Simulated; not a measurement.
Run report: CH7AlO, molecular dynamics (part 1 of 4)

CH7AlO, computed with UKS PBE0/cc-pVDZ.

It belongs to a series of runs on one base structure; here: dynamics from the highest image of the converged band.

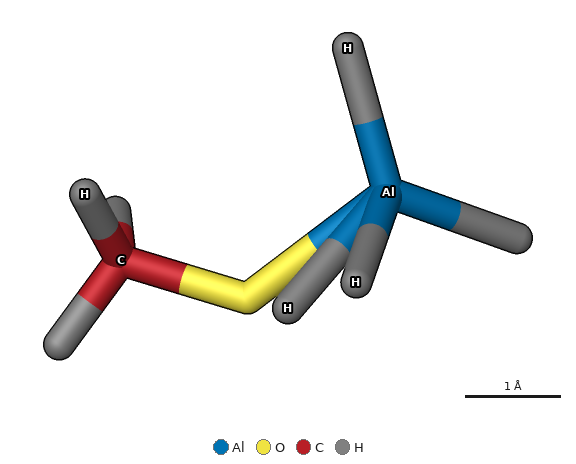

The structure as given in the input (stick view, seen at a tilt). Sticks mark near contacts. Bond lengths as drawn: Al–H 1.59 to 1.82 Å, Al–O 1.89 Å, C–H 1.10 Å and C–O 1.41 Å.

## The input
```yaml
crystal:
  periodic: [false, false, false]
  atoms:
    - { symbol: Al, position_ang: [-0.34251, 1.276132, 0.729275] }
    - { symbol: O, position_ang: [-0.192528, 0.003549, -0.660398] }
    - { symbol: C, position_ang: [-0.050703, -1.396587, -0.51932] }
    - { symbol: H, position_ang: [-1.363961, 2.452006, 0.420906] }
    - { symbol: H, position_ang: [-0.055547, 0.654306, 2.167471] }
    - { symbol: H, position_ang: [0.831478, 0.768719, -0.567327] }
    - { symbol: H, position_ang: [1.234471, 1.581272, -0.109647] }
    - { symbol: H, position_ang: [0.155561, -1.843904, -1.504007] }
    - { symbol: H, position_ang: [0.768958, -1.663472, 0.17156] }
    - { symbol: H, position_ang: [-0.985219, -1.83202, -0.128514] }
magnetization:
  spin_polarized: true
basis:
  gaussian: { orbitals: cc-pVDZ }
hamiltonian:
  xc: pbe0
md:
  timestep: 0.5
  n_steps: 200
  ensemble: nve
  temperature: 100.0
  initial_velocities: maxwell_boltzmann
  seed: 2968
```

Machine: 2 threads of Arm Neoverse V1, 24 GiB of memory available, shared host.

Launch command:
```bash
dft run input.yaml --threads 2 --pin off --max-ram 3072MiB --backend cpu --events-out ev --progress --plain --runs-dir out
```

## Log
```
Engine: dft, aarch64-unknown-linux-gnu
Functional definition: PBE0
  parameter a = 0.25
  parameter kappa = 0.804
  parameter beta = 0.06672455060314922
  exchange = (1 - a)*pbe_x(kappa = kappa, mu = beta*pi^2/3) + a*exact_x
  correlation = pbe_c(beta = beta)
870 factors; integrals over basis functions are off by at most 4.0e-4 eV
mean field evaluation 1: about -9783.7520 eV, gradient 2.8e1 eV
mean field evaluation 2: about -9778.5728 eV, gradient 4.7e1 eV
mean field evaluation 4: about -9787.1164 eV, gradient 1.9e0 eV
mean field evaluation 8: about -9787.1582 eV, gradient 2.2e-2 eV
mean field -9787.15817577 eV, -359.6714289856 hartree, gradient 2.7e-5 eV, S^2 0.000000; 0 other end points of the search recorded, 0 dependent functions left out
the calculation of the forces begins
reference -9787.15820904 eV, -359.6714302081 hartree; 17, 17 occupied and 64, 64 virtual orbitals, 870 factors
md step     0: t =     0.00 fs  T =   100.0 K  F+E_penalty+E_count = -9787.15817577 eV  E_kin = 0.103408 eV  conserved = -9787.05476777 eV  (25 SCF iters)
these checks for a lower state are left out or cut short: starts, cluster_reference, orbital_swaps, neighbouring_geometries, increment
870 factors; integrals over basis functions are off by at most 4.0e-4 eV
mean field evaluation 16: about -9787.1550 eV, gradient 3.4e-1 eV
mean field -9787.15584015 eV, -359.6713431528 hartree, gradient 1.0e-5 eV, S^2 0.000000; 0 other end points of the search recorded, 0 dependent functions left out
the calculation of the forces begins
reference -9787.15587342 eV, -359.6713443756 hartree; 17, 17 occupied and 64, 64 virtual orbitals, 870 factors
md step     1: t =     0.50 fs  T =    97.8 K  F+E_penalty+E_count = -9787.15584015 eV  E_kin = 0.101104 eV  conserved = -9787.05473614 eV  (24 SCF iters)
[... from here on the SCF iterations and repeated set-up lines of each step are left out, up to the last step ...]
md step     2: t =     1.00 fs  T =    91.6 K  F+E_penalty+E_count = -9787.14935105 eV  E_kin = 0.094705 eV  conserved = -9787.05464578 eV  (24 SCF iters)
md step     3: t =     1.50 fs  T =    82.8 K  F+E_penalty+E_count = -9787.14012304 eV  E_kin = 0.085601 eV  conserved = -9787.05452245 eV  (24 SCF iters)
md step     4: t =     2.00 fs  T =    73.2 K  F+E_penalty+E_count = -9787.13008387 eV  E_kin = 0.075681 eV  conserved = -9787.05440320 eV  (23 SCF iters)
md step     5: t =     2.50 fs  T =    64.6 K  F+E_penalty+E_count = -9787.12109671 eV  E_kin = 0.066773 eV  conserved = -9787.05432347 eV  (23 SCF iters)
md step     6: t =     3.00 fs  T =    58.1 K  F+E_penalty+E_count = -9787.11441322 eV  E_kin = 0.060111 eV  conserved = -9787.05430226 eV  (23 SCF iters)
md step     7: t =     3.50 fs  T =    54.2 K  F+E_penalty+E_count = -9787.11037878 eV  E_kin = 0.056044 eV  conserved = -9787.05433505 eV  (23 SCF iters)
md step     8: t =     4.00 fs  T =    52.3 K  F+E_penalty+E_count = -9787.10849871 eV  E_kin = 0.054101 eV  conserved = -9787.05439728 eV  (24 SCF iters)
md step     9: t =     4.50 fs  T =    51.6 K  F+E_penalty+E_count = -9787.10780986 eV  E_kin = 0.053353 eV  conserved = -9787.05445728 eV  (24 SCF iters)
md step    10: t =     5.00 fs  T =    51.1 K  F+E_penalty+E_count = -9787.10736956 eV  E_kin = 0.052880 eV  conserved = -9787.05448953 eV  (24 SCF iters)
md step    11: t =     5.50 fs  T =    50.5 K  F+E_penalty+E_count = -9787.10665651 eV  E_kin = 0.052174 eV  conserved = -9787.05448298 eV  (24 SCF iters)
md step    12: t =     6.00 fs  T =    49.6 K  F+E_penalty+E_count = -9787.10575148 eV  E_kin = 0.051309 eV  conserved = -9787.05444199 eV  (24 SCF iters)
md step    13: t =     6.50 fs  T =    49.2 K  F+E_penalty+E_count = -9787.10527824 eV  E_kin = 0.050896 eV  conserved = -9787.05438175 eV  (24 SCF iters)
md step    14: t =     7.00 fs  T =    50.1 K  F+E_penalty+E_count = -9787.10617006 eV  E_kin = 0.051848 eV  conserved = -9787.05432176 eV  (24 SCF iters)
md step    15: t =     7.50 fs  T =    53.3 K  F+E_penalty+E_count = -9787.10936355 eV  E_kin = 0.055084 eV  conserved = -9787.05427972 eV  (24 SCF iters)
md step    16: t =     8.00 fs  T =    59.2 K  F+E_penalty+E_count = -9787.11551668 eV  E_kin = 0.061249 eV  conserved = -9787.05426731 eV  (24 SCF iters)
md step    17: t =     8.50 fs  T =    68.2 K  F+E_penalty+E_count = -9787.12482194 eV  E_kin = 0.070534 eV  conserved = -9787.05428773 eV  (24 SCF iters)
md step    18: t =     9.00 fs  T =    79.9 K  F+E_penalty+E_count = -9787.13695596 eV  E_kin = 0.082621 eV  conserved = -9787.05433505 eV  (24 SCF iters)
md step    19: t =     9.50 fs  T =    93.6 K  F+E_penalty+E_count = -9787.15117716 eV  E_kin = 0.096782 eV  conserved = -9787.05439539 eV  (29 SCF iters)
md step    20: t =    10.00 fs  T =   108.4 K  F+E_penalty+E_count = -9787.16655266 eV  E_kin = 0.112103 eV  conserved = -9787.05444949 eV  (26 SCF iters)
md step    21: t =    10.50 fs  T =   123.6 K  F+E_penalty+E_count = -9787.18226526 eV  E_kin = 0.127786 eV  conserved = -9787.05447905 eV  (30 SCF iters)
md step    22: t =    11.00 fs  T =   138.7 K  F+E_penalty+E_count = -9787.19791019 eV  E_kin = 0.143437 eV  conserved = -9787.05447303 eV  (29 SCF iters)
md step    23: t =    11.50 fs  T =   154.0 K  F+E_penalty+E_count = -9787.21367122 eV  E_kin = 0.159235 eV  conserved = -9787.05443589 eV  (28 SCF iters)
md step    24: t =    12.00 fs  T =   170.1 K  F+E_penalty+E_count = -9787.23026126 eV  E_kin = 0.175871 eV  conserved = -9787.05439071 eV  (28 SCF iters)
md step    25: t =    12.50 fs  T =   187.8 K  F+E_penalty+E_count = -9787.24857842 eV  E_kin = 0.194203 eV  conserved = -9787.05437498 eV  (28 SCF iters)
md step    26: t =    13.00 fs  T =   207.7 K  F+E_penalty+E_count = -9787.26915263 eV  E_kin = 0.214728 eV  conserved = -9787.05442430 eV  (28 SCF iters)
md step    27: t =    13.50 fs  T =   229.3 K  F+E_penalty+E_count = -9787.29162831 eV  E_kin = 0.237080 eV  conserved = -9787.05454869 eV  (28 SCF iters)
md step    28: t =    14.00 fs  T =   251.4 K  F+E_penalty+E_count = -9787.31463655 eV  E_kin = 0.259927 eV  conserved = -9787.05470973 eV  (28 SCF iters)
md step    29: t =    14.50 fs  T =   272.3 K  F+E_penalty+E_count = -9787.33635450 eV  E_kin = 0.281530 eV  conserved = -9787.05482428 eV  (28 SCF iters)
md step    30: t =    15.00 fs  T =   291.0 K  F+E_penalty+E_count = -9787.35568630 eV  E_kin = 0.300881 eV  conserved = -9787.05480568 eV  (28 SCF iters)
md step    31: t =    15.50 fs  T =   308.3 K  F+E_penalty+E_count = -9787.37342624 eV  E_kin = 0.318786 eV  conserved = -9787.05464006 eV  (29 SCF iters)
md step    32: t =    16.00 fs  T =   326.8 K  F+E_penalty+E_count = -9787.39232909 eV  E_kin = 0.337892 eV  conserved = -9787.05443743 eV  (30 SCF iters)
md step    33: t =    16.50 fs  T =   349.2 K  F+E_penalty+E_count = -9787.41544781 eV  E_kin = 0.361070 eV  conserved = -9787.05437749 eV  (28 SCF iters)
md step    34: t =    17.00 fs  T =   376.2 K  F+E_penalty+E_count = -9787.44359052 eV  E_kin = 0.389033 eV  conserved = -9787.05455781 eV  (29 SCF iters)
md step    35: t =    17.50 fs  T =   405.3 K  F+E_penalty+E_count = -9787.47401924 eV  E_kin = 0.419126 eV  conserved = -9787.05489295 eV  (29 SCF iters)
md step    36: t =    18.00 fs  T =   431.9 K  F+E_penalty+E_count = -9787.50175732 eV  E_kin = 0.446576 eV  conserved = -9787.05518111 eV  (28 SCF iters)
md step    37: t =    18.50 fs  T =   451.9 K  F+E_penalty+E_count = -9787.52254802 eV  E_kin = 0.467282 eV  conserved = -9787.05526571 eV  (28 SCF iters)
md step    38: t =    19.00 fs  T =   464.2 K  F+E_penalty+E_count = -9787.53519310 eV  E_kin = 0.480067 eV  conserved = -9787.05512580 eV  (28 SCF iters)
md step    39: t =    19.50 fs  T =   471.0 K  F+E_penalty+E_count = -9787.54192506 eV  E_kin = 0.487076 eV  conserved = -9787.05484897 eV  (25 SCF iters)
md step    40: t =    20.00 fs  T =   476.3 K  F+E_penalty+E_count = -9787.54712657 eV  E_kin = 0.492571 eV  conserved = -9787.05455520 eV  (28 SCF iters)
md step    41: t =    20.50 fs  T =   484.6 K  F+E_penalty+E_count = -9787.55548203 eV  E_kin = 0.501139 eV  conserved = -9787.05434315 eV  (28 SCF iters)
md step    42: t =    21.00 fs  T =   499.1 K  F+E_penalty+E_count = -9787.57040617 eV  E_kin = 0.516135 eV  conserved = -9787.05427139 eV  (29 SCF iters)
md step    43: t =    21.50 fs  T =   521.0 K  F+E_penalty+E_count = -9787.59307750 eV  E_kin = 0.538716 eV  conserved = -9787.05436136 eV  (29 SCF iters)
md step    44: t =    22.00 fs  T =   548.8 K  F+E_penalty+E_count = -9787.62208116 eV  E_kin = 0.567481 eV  conserved = -9787.05460029 eV  (29 SCF iters)
md step    45: t =    22.50 fs  T =   579.0 K  F+E_penalty+E_count = -9787.65364174 eV  E_kin = 0.598709 eV  conserved = -9787.05493302 eV  (28 SCF iters)
md step    46: t =    23.00 fs  T =   606.6 K  F+E_penalty+E_count = -9787.68256509 eV  E_kin = 0.627317 eV  conserved = -9787.05524779 eV  (28 SCF iters)
md step    47: t =    23.50 fs  T =   627.3 K  F+E_penalty+E_count = -9787.70405583 eV  E_kin = 0.648672 eV  conserved = -9787.05538336 eV  (28 SCF iters)
md step    48: t =    24.00 fs  T =   639.2 K  F+E_penalty+E_count = -9787.71619496 eV  E_kin = 0.660991 eV  conserved = -9787.05520349 eV  (28 SCF iters)
md step    49: t =    24.50 fs  T =   645.1 K  F+E_penalty+E_count = -9787.72186989 eV  E_kin = 0.667129 eV  conserved = -9787.05474042 eV  (28 SCF iters)
md step    50: t =    25.00 fs  T =   651.6 K  F+E_penalty+E_count = -9787.72807696 eV  E_kin = 0.673795 eV  conserved = -9787.05428161 eV  (29 SCF iters)
md step    51: t =    25.50 fs  T =   664.7 K  F+E_penalty+E_count = -9787.74156588 eV  E_kin = 0.687360 eV  conserved = -9787.05420574 eV  (29 SCF iters)
md step    52: t =    26.00 fs  T =   685.4 K  F+E_penalty+E_count = -9787.76337238 eV  E_kin = 0.708743 eV  conserved = -9787.05462927 eV  (28 SCF iters)
md step    53: t =    26.50 fs  T =   707.8 K  F+E_penalty+E_count = -9787.78720093 eV  E_kin = 0.731933 eV  conserved = -9787.05526775 eV  (29 SCF iters)
md step    54: t =    27.00 fs  T =   723.2 K  F+E_penalty+E_count = -9787.80354738 eV  E_kin = 0.747846 eV  conserved = -9787.05570185 eV  (29 SCF iters)
md step    55: t =    27.50 fs  T =   725.4 K  F+E_penalty+E_count = -9787.80586406 eV  E_kin = 0.750147 eV  conserved = -9787.05571745 eV  (29 SCF iters)
md step    56: t =    28.00 fs  T =   714.2 K  F+E_penalty+E_count = -9787.79389084 eV  E_kin = 0.738509 eV  conserved = -9787.05538143 eV  (29 SCF iters)
md step    57: t =    28.50 fs  T =   694.3 K  F+E_penalty+E_count = -9787.77284044 eV  E_kin = 0.717941 eV  conserved = -9787.05489985 eV  (25 SCF iters)
md step    58: t =    29.00 fs  T =   672.9 K  F+E_penalty+E_count = -9787.75032151 eV  E_kin = 0.695851 eV  conserved = -9787.05447070 eV  (29 SCF iters)
md step    59: t =    29.50 fs  T =   656.6 K  F+E_penalty+E_count = -9787.73321624 eV  E_kin = 0.678996 eV  conserved = -9787.05422059 eV  (29 SCF iters)
md step    60: t =    30.00 fs  T =   649.3 K  F+E_penalty+E_count = -9787.72559038 eV  E_kin = 0.671387 eV  conserved = -9787.05420314 eV  (29 SCF iters)
md step    61: t =    30.50 fs  T =   651.1 K  F+E_penalty+E_count = -9787.72775604 eV  E_kin = 0.673340 eV  conserved = -9787.05441604 eV  (28 SCF iters)
md step    62: t =    31.00 fs  T =   659.0 K  F+E_penalty+E_count = -9787.73629059 eV  E_kin = 0.681483 eV  conserved = -9787.05480716 eV  (28 SCF iters)
md step    63: t =    31.50 fs  T =   666.9 K  F+E_penalty+E_count = -9787.74492640 eV  E_kin = 0.689662 eV  conserved = -9787.05526463 eV  (28 SCF iters)
md step    64: t =    32.00 fs  T =   668.0 K  F+E_penalty+E_count = -9787.74641221 eV  E_kin = 0.690801 eV  conserved = -9787.05561097 eV  (28 SCF iters)
md step    65: t =    32.50 fs  T =   657.3 K  F+E_penalty+E_count = -9787.73535282 eV  E_kin = 0.679714 eV  conserved = -9787.05563901 eV  (28 SCF iters)
md step    66: t =    33.00 fs  T =   634.5 K  F+E_penalty+E_count = -9787.71134896 eV  E_kin = 0.656116 eV  conserved = -9787.05523340 eV  (28 SCF iters)
md step    67: t =    33.50 fs  T =   605.4 K  F+E_penalty+E_count = -9787.68055557 eV  E_kin = 0.626019 eV  conserved = -9787.05453680 eV  (28 SCF iters)
md step    68: t =    34.00 fs  T =   579.6 K  F+E_penalty+E_count = -9787.65333864 eV  E_kin = 0.599368 eV  conserved = -9787.05397080 eV  (28 SCF iters)
md step    69: t =    34.50 fs  T =   564.8 K  F+E_penalty+E_count = -9787.63800875 eV  E_kin = 0.584065 eV  conserved = -9787.05394402 eV  (28 SCF iters)
md step    70: t =    35.00 fs  T =   561.3 K  F+E_penalty+E_count = -9787.63492349 eV  E_kin = 0.580452 eV  conserved = -9787.05447195 eV  (28 SCF iters)
md step    71: t =    35.50 fs  T =   562.0 K  F+E_penalty+E_count = -9787.63626947 eV  E_kin = 0.581109 eV  conserved = -9787.05516079 eV  (28 SCF iters)
md step    72: t =    36.00 fs  T =   557.2 K  F+E_penalty+E_count = -9787.63173243 eV  E_kin = 0.576153 eV  conserved = -9787.05557980 eV  (28 SCF iters)
md step    73: t =    36.50 fs  T =   540.9 K  F+E_penalty+E_count = -9787.61490324 eV  E_kin = 0.559339 eV  conserved = -9787.05556374 eV  (29 SCF iters)
md step    74: t =    37.00 fs  T =   513.3 K  F+E_penalty+E_count = -9787.58595562 eV  E_kin = 0.530745 eV  conserved = -9787.05521073 eV  (29 SCF iters)
md step    75: t =    37.50 fs  T =   479.3 K  F+E_penalty+E_count = -9787.55035108 eV  E_kin = 0.495627 eV  conserved = -9787.05472397 eV  (25 SCF iters)
md step    76: t =    38.00 fs  T =   446.3 K  F+E_penalty+E_count = -9787.51576794 eV  E_kin = 0.461480 eV  conserved = -9787.05428769 eV  (26 SCF iters)
md step    77: t =    38.50 fs  T =   420.8 K  F+E_penalty+E_count = -9787.48915989 eV  E_kin = 0.435135 eV  conserved = -9787.05402531 eV  (26 SCF iters)
md step    78: t =    39.00 fs  T =   406.8 K  F+E_penalty+E_count = -9787.47471076 eV  E_kin = 0.420710 eV  conserved = -9787.05400066 eV  (26 SCF iters)
md step    79: t =    39.50 fs  T =   404.8 K  F+E_penalty+E_count = -9787.47277292 eV  E_kin = 0.418552 eV  conserved = -9787.05422072 eV  (26 SCF iters)
md step    80: t =    40.00 fs  T =   411.1 K  F+E_penalty+E_count = -9787.47977319 eV  E_kin = 0.425145 eV  conserved = -9787.05462801 eV  (26 SCF iters)
md step    81: t =    40.50 fs  T =   419.8 K  F+E_penalty+E_count = -9787.48920394 eV  E_kin = 0.434118 eV  conserved = -9787.05508555 eV  (26 SCF iters)
md step    82: t =    41.00 fs  T =   424.0 K  F+E_penalty+E_count = -9787.49386255 eV  E_kin = 0.438476 eV  conserved = -9787.05538623 eV  (26 SCF iters)
md step    83: t =    41.50 fs  T =   419.5 K  F+E_penalty+E_count = -9787.48908148 eV  E_kin = 0.433748 eV  conserved = -9787.05533339 eV  (25 SCF iters)
md step    84: t =    42.00 fs  T =   406.9 K  F+E_penalty+E_count = -9787.47562204 eV  E_kin = 0.420719 eV  conserved = -9787.05490290 eV  (29 SCF iters)
md step    85: t =    42.50 fs  T =   392.1 K  F+E_penalty+E_count = -9787.45985394 eV  E_kin = 0.405493 eV  conserved = -9787.05436143 eV  (28 SCF iters)
md step    86: t =    43.00 fs  T =   382.6 K  F+E_penalty+E_count = -9787.44971608 eV  E_kin = 0.395591 eV  conserved = -9787.05412514 eV  (30 SCF iters)
md step    87: t =    43.50 fs  T =   381.3 K  F+E_penalty+E_count = -9787.44868685 eV  E_kin = 0.394301 eV  conserved = -9787.05438596 eV  (30 SCF iters)
md step    88: t =    44.00 fs  T =   385.0 K  F+E_penalty+E_count = -9787.45302900 eV  E_kin = 0.398109 eV  conserved = -9787.05491967 eV  (26 SCF iters)
md step    89: t =    44.50 fs  T =   386.5 K  F+E_penalty+E_count = -9787.45495019 eV  E_kin = 0.399624 eV  conserved = -9787.05532630 eV  (26 SCF iters)
md step    90: t =    45.00 fs  T =   380.1 K  F+E_penalty+E_count = -9787.44839346 eV  E_kin = 0.393008 eV  conserved = -9787.05538497 eV  (26 SCF iters)
md step    91: t =    45.50 fs  T =   364.9 K  F+E_penalty+E_count = -9787.43243571 eV  E_kin = 0.377292 eV  conserved = -9787.05514403 eV  (26 SCF iters)
md step    92: t =    46.00 fs  T =   344.3 K  F+E_penalty+E_count = -9787.41076574 eV  E_kin = 0.355983 eV  conserved = -9787.05478241 eV  (26 SCF iters)
md step    93: t =    46.50 fs  T =   323.6 K  F+E_penalty+E_count = -9787.38906310 eV  E_kin = 0.334601 eV  conserved = -9787.05446181 eV  (26 SCF iters)
md step    94: t =    47.00 fs  T =   307.7 K  F+E_penalty+E_count = -9787.37245534 eV  E_kin = 0.318180 eV  conserved = -9787.05427492 eV  (25 SCF iters)
md step    95: t =    47.50 fs  T =   299.5 K  F+E_penalty+E_count = -9787.36396370 eV  E_kin = 0.309706 eV  conserved = -9787.05425740 eV  (26 SCF iters)
md step    96: t =    48.00 fs  T =   299.3 K  F+E_penalty+E_count = -9787.36386120 eV  E_kin = 0.309451 eV  conserved = -9787.05441069 eV  (26 SCF iters)
md step    97: t =    48.50 fs  T =   304.6 K  F+E_penalty+E_count = -9787.36966065 eV  E_kin = 0.314960 eV  conserved = -9787.05470096 eV  (27 SCF iters)
md step    98: t =    49.00 fs  T =   311.1 K  F+E_penalty+E_count = -9787.37673911 eV  E_kin = 0.321701 eV  conserved = -9787.05503765 eV  (26 SCF iters)
md step    99: t =    49.50 fs  T =   313.9 K  F+E_penalty+E_count = -9787.37987702 eV  E_kin = 0.324617 eV  conserved = -9787.05525963 eV  (30 SCF iters)
md step   100: t =    50.00 fs  T =   310.1 K  F+E_penalty+E_count = -9787.37580610 eV  E_kin = 0.320622 eV  conserved = -9787.05518435 eV  (30 SCF iters)
md step   101: t =    50.50 fs  T =   300.9 K  F+E_penalty+E_count = -9787.36589225 eV  E_kin = 0.311139 eV  conserved = -9787.05475365 eV  (29 SCF iters)
md step   102: t =    51.00 fs  T =   292.6 K  F+E_penalty+E_count = -9787.35676102 eV  E_kin = 0.302572 eV  conserved = -9787.05418857 eV  (30 SCF iters)
md step   103: t =    51.50 fs  T =   292.9 K  F+E_penalty+E_count = -9787.35680763 eV  E_kin = 0.302886 eV  conserved = -9787.05392158 eV  (28 SCF iters)
md step   104: t =    52.00 fs  T =   305.2 K  F+E_penalty+E_count = -9787.36984787 eV  E_kin = 0.315618 eV  conserved = -9787.05422995 eV  (28 SCF iters)
md step   105: t =    52.50 fs  T =   325.2 K  F+E_penalty+E_count = -9787.39118985 eV  E_kin = 0.336254 eV  conserved = -9787.05493554 eV  (30 SCF iters)
md step   106: t =    53.00 fs  T =   343.0 K  F+E_penalty+E_count = -9787.41024393 eV  E_kin = 0.354677 eV  conserved = -9787.05556717 eV  (30 SCF iters)
```

The PBE0/cc-pVDZ dynamics run behind this (10 atoms in its input) needed 8.1 min of wall time on 2 threads of Arm Neoverse V1. The machine was shared, and the program was a development build.
